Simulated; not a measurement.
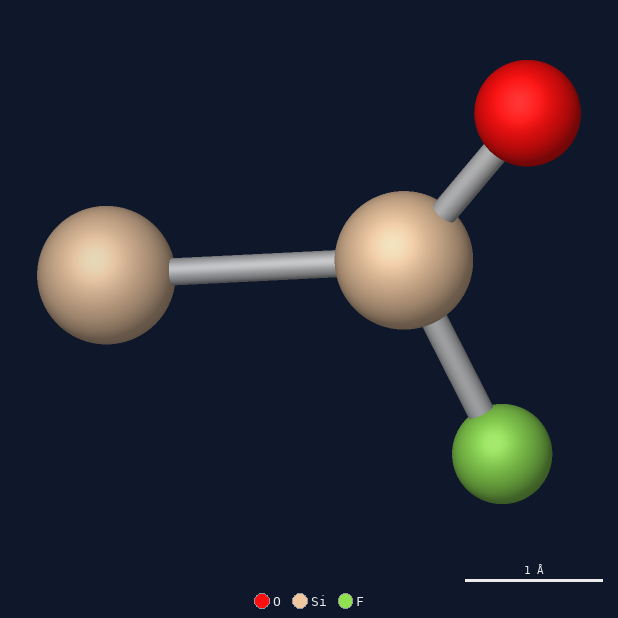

Figure made from data computed with an electronic-structure code.

Rendered structure (ball-and-stick style). Every bond is drawn as one stick, whatever its order.

The species has charge −1 and is a spin singlet.

Describe the molecule.

Formula Si₂OF⁻. The point group is Cs. All atoms lie on one plane. Coordination: 1 Si trigonal planar.

The PBE0-D4/def2-TZVPD run behind this (4 atoms in its input) took 32 s of wall time on 2 threads of Arm Neoverse V1. The host was shared, so the time is rough. The program was a development build.
